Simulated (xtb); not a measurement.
**C2H6OSSi (SMILES C1O[SiH2]CS1): levels of theory compared**

Aim: a comparison of 4 runs (GFN-FF, GFN2-xTB, GFN0-xTB, GFN1-xTB) of C2H6OSSi. 

The results are computed with xtb 6.7.1.

6 further runs of the same task are left out: 6 set aside as unsound or not needed.

## 1. The structure to begin with

The species is C2H6OSSi (11 atoms), meant as a singlet with charge 0. SMILES: `C1O[SiH2]CS1`. The shape was relaxed beforehand at GFN2-xTB. This is one conformer, not always the lowest.

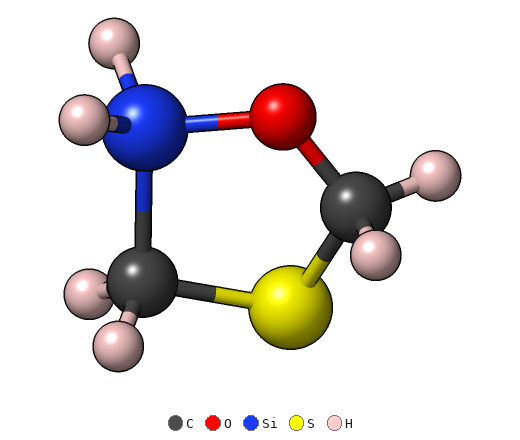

Viewed from a chosen angle; carbon dark grey, oxygen red, silicon blue, sulfur yellow, hydrogen pink.

## 2. Energy and forces at GFN-FF (run 1)

Input file detailed.inp:

```
$chrg 0
$spin 0
$end
```

Input file mol.coord:

```
$coord
     -1.110932194145      2.748644442791      0.144091617003  c
     -0.992144009951      1.054845122766      2.118496369273  o
      0.210061956013     -1.755272110859      1.703758176701  si
      1.068167691945     -1.465463712386     -1.793539064882  c
     -0.896240409126      1.123461078351     -2.907041286557  s
     -2.918530821395      3.746665500989      0.166692741453  h
      0.443688796801      4.109077177170      0.270230835821  h
     -1.778912584678     -3.606825767767      2.134729116684  h
      2.465506777538     -1.968546601284      3.266807346163  h
      0.588970941262     -3.101172851340     -2.934952541418  h
      3.043762971673     -0.993088873013     -2.130363849336  h
$end
```

Run with:

```console
$ xtb -I detailed.inp --grad --gfnff -- mol.coord | tee xtb.out
```

The program printed:

```text
* xtb version 6.7.1
[...]
         ::                     SUMMARY                     ::
         :::::::::::::::::::::::::::::::::::::::::::::::::::::
         :: total energy              -1.408286882964 Eh    ::
         :: gradient norm              0.060452723744 Eh/a0 ::
         ::.................................................::
         :: bond energy               -1.443770788861 Eh    ::
         :: angle energy               0.019500183792 Eh    ::
         :: torsion energy             0.002940406525 Eh    ::
         :: repulsion energy           0.072770219925 Eh    ::
         :: electrostat energy        -0.053593399054 Eh    ::
         :: dispersion energy         -0.006122512189 Eh    ::
         :: HB energy                  0.000000000000 Eh    ::
         :: XB energy                  0.000000000000 Eh    ::
         :: bonded atm energy         -0.000010993102 Eh    ::
         :: external energy            0.000000000000 Eh    ::
         :: add. restraining           0.000000000000 Eh    ::
         :: total charge              -0.000000000000 e     ::
[...]
molecular dipole:
                 x           y           z       tot (Debye)
 q only:        0.392      -0.427      -0.232       1.587
           -------------------------------------------------
          | TOTAL ENERGY               -1.408286882964 Eh   |
          | GRADIENT NORM               0.060452723744 Eh/α |
           -------------------------------------------------
########################################################################
[WARNING] Runtime exception occurred
-1- gfnff_setup: Could not read topology file.
########################################################################
[...]
```

Standard error:

```text
normal termination of xtb
```

It took 0.031 s on 1 thread of Intel Xeon Platinum 8259CL at 2.50GHz (Skylake/Cascade Lake), shared host.

## 3. Energy and gradient at GFN2-xTB (run 2)

Input file xtb.inp:

```
$chrg 0
$spin 0
$end
```

Input file geom.xyz:

```xyz
11

C     -0.587880     1.454520     0.076250
O     -0.525020     0.558200     1.121060
Si     0.111160    -0.928850     0.901590
C      0.565250    -0.775490    -0.949100
S     -0.474270     0.594510    -1.538340
H     -1.544420     1.982650     0.088210
H      0.234790     2.174430     0.143000
H     -0.941360    -1.908650     1.129650
H      1.304690    -1.041710     1.728720
H      0.311670    -1.641070    -1.553110
H      1.610690    -0.525520    -1.127340
```

Run with:

```console
$ xtb geom.xyz --grad -I xtb.inp --json > xtb.out 2> xtb.err
```

The program printed, cut to the lines that bear on the results:

```text
* xtb version 6.7.1
[...]
          :  # basis functions                  38          :
[...]
          :  # electrons                        30          :
[...]
          :  Hamiltonian                  GFN2-xTB          :
[...]
          :  net charge                          0          :
          :  unpaired electrons                  0          :
[...]
   *** convergence criteria satisfied after 12 iterations ***
[...]
         ::                     SUMMARY                     ::
         :::::::::::::::::::::::::::::::::::::::::::::::::::::
         :: total energy             -16.421865243993 Eh    ::
         :: gradient norm              0.000603286047 Eh/a0 ::
         :: HOMO-LUMO gap              3.737614643929 eV    ::
         ::.................................................::
         :: SCC energy               -16.555294298726 Eh    ::
         :: -> isotropic ES            0.038329106159 Eh    ::
         :: -> anisotropic ES          0.000421372846 Eh    ::
         :: -> anisotropic XC          0.003818177021 Eh    ::
         :: -> dispersion             -0.007818128632 Eh    ::
         :: repulsion energy           0.133429054734 Eh    ::
         :: add. restraining           0.000000000000 Eh    ::
         :: total charge               0.000000000000 e     ::
         :::::::::::::::::::::::::::::::::::::::::::::::::::::
[...]
        15        2.0000           -0.3589093              -9.7664 (HOMO)
        16                         -0.2215545              -6.0288 (LUMO)
[...]
molecular dipole:
                 x           y           z       tot (Debye)
 q only:        0.365      -0.575       0.556
   full:        0.460      -0.324       0.614       2.115
molecular quadrupole (traceless):
[...]
          | TOTAL ENERGY              -16.421865243993 Eh   |
          | GRADIENT NORM               0.000603286047 Eh/α |
          | HOMO-LUMO GAP               3.737614643929 eV   |
           -------------------------------------------------
[...]
```

Standard error:

```text
normal termination of xtb
```

Wall time 0.075 s (1 thread of Intel Xeon Platinum 8259CL at 2.50GHz (Skylake/Cascade Lake), shared host).

Run 3 isn't shown in full; the table further down has it.

## 4. Energy and gradient at GFN1-xTB (run 4)

Input file geom.xyz:

```xyz
11

C     -0.58788000     1.45452000     0.07625000
O     -0.52502000     0.55820000     1.12106000
Si     0.11116000    -0.92885000     0.90159000
C      0.56525000    -0.77549000    -0.94910000
S     -0.47427000     0.59451000    -1.53834000
H     -1.54442000     1.98265000     0.08821000
H      0.23479000     2.17443000     0.14300000
H     -0.94136000    -1.90865000     1.12965000
H      1.30469000    -1.04171000     1.72872000
H      0.31167000    -1.64107000    -1.55311000
H      1.61069000    -0.52552000    -1.12734000
```

Run with:

```console
$ xtb geom.xyz --grad --json --gfn 1 > run.log
```

The program printed:

```text
* xtb version 6.7.1
[...]
          :  # basis functions                  44          :
[...]
          :  # electrons                        30          :
[...]
          :  Hamiltonian                  GFN1-xTB          :
[...]
          :  net charge                          0          :
          :  unpaired electrons                  0          :
[...]
   *** convergence criteria satisfied after 10 iterations ***
[...]
         ::                     SUMMARY                     ::
         :::::::::::::::::::::::::::::::::::::::::::::::::::::
         :: total energy             -17.779280447059 Eh    ::
         :: gradient norm              0.035003152047 Eh/a0 ::
         :: HOMO-LUMO gap              4.931523710471 eV    ::
         ::.................................................::
         :: SCC energy               -17.910502518775 Eh    ::
         :: -> electrostatic           0.035691732131 Eh    ::
         :: repulsion energy           0.135571140564 Eh    ::
         :: dispersion energy         -0.004349068848 Eh    ::
         :: halogen bond corr.         0.000000000000 Eh    ::
         :: add. restraining           0.000000000000 Eh    ::
         :: total charge              -0.000000000000 e     ::
         :::::::::::::::::::::::::::::::::::::::::::::::::::::
[...]
        15        2.0000           -0.3861967             -10.5089 (HOMO)
        16                         -0.2049665              -5.5774 (LUMO)
[...]
     #   Z sym  total        # sym  WBO       # sym  WBO       # sym  WBO
 ---------------------------------------------------------------------------
     1   6 C    3.902 --     7 H    0.983     6 H    0.978     5 S    0.944
                             2 O    0.935
     2   8 O    2.340 --     3 Si   1.315     1 C    0.935
     3  14 Si   4.394 --     2 O    1.315     4 C    0.999     8 H    0.933
                             9 H    0.933
     4   6 C    3.926 --     3 Si   0.999    11 H    0.952    10 H    0.951
                             5 S    0.949
     5  16 S    2.072 --     4 C    0.949     1 C    0.944
     6   1 H    1.022 --     1 C    0.978
     7   1 H    1.021 --     1 C    0.983
     8   1 H    0.994 --     3 Si   0.933
     9   1 H    0.994 --     3 Si   0.933
    10   1 H    1.008 --     4 C    0.951
[...]
          | TOTAL ENERGY              -17.779280447059 Eh   |
          | GRADIENT NORM               0.035003152047 Eh/α |
          | HOMO-LUMO GAP               4.931523710471 eV   |
           -------------------------------------------------
[...]
```

Standard error:

```text
normal termination of xtb
```

Run time: 0.051 s. Hardware: 1 thread of Intel Xeon Platinum 8259CL at 2.50GHz (Skylake/Cascade Lake), shared host.

## 5. The series

```tsv
run	level	energy (Eh)	dipole moment (D)	dispersion energy (kJ/mol)	largest force (eV/Å)	wall time
1	GFN-FF	-1.408287	1.59	-16.07	1.802	0.031 s
2	GFN2-xTB	-16.421865	2.12	-20.53	0.017	0.075 s
3	GFN0-xTB	-15.894017	1.79	-8.61	1.143	0.047 s
4	GFN1-xTB	-17.779280	0.84	-11.42	1.282	0.051 s
```

## 6. Summary of results

```
                       quantity          value
            run 4: total energy   -17.77928 Eh
           run 4: dipole moment         0.84 D
             run 4: HOMO energy      -10.51 eV
             run 4: LUMO energy       -5.58 eV
           run 4: HOMO–LUMO gap        4.93 eV
       run 4: dispersion energy  -11.42 kJ/mol
run 4: largest force on an atom     1.282 eV/Å
```

**Reading.** The dipole moment (its size) runs from 0.84 D (GFN1-xTB) to 2.12 D (GFN2-xTB). Over runs 2, 3, 4 the HOMO–LUMO gap runs from 3.74 eV (GFN2-xTB) to 4.93 eV (GFN1-xTB). Force-field and semi-empirical energies have zeros of their own, so their totals don't compare. All runs together took 0.2 s, the longest 0.075 s.
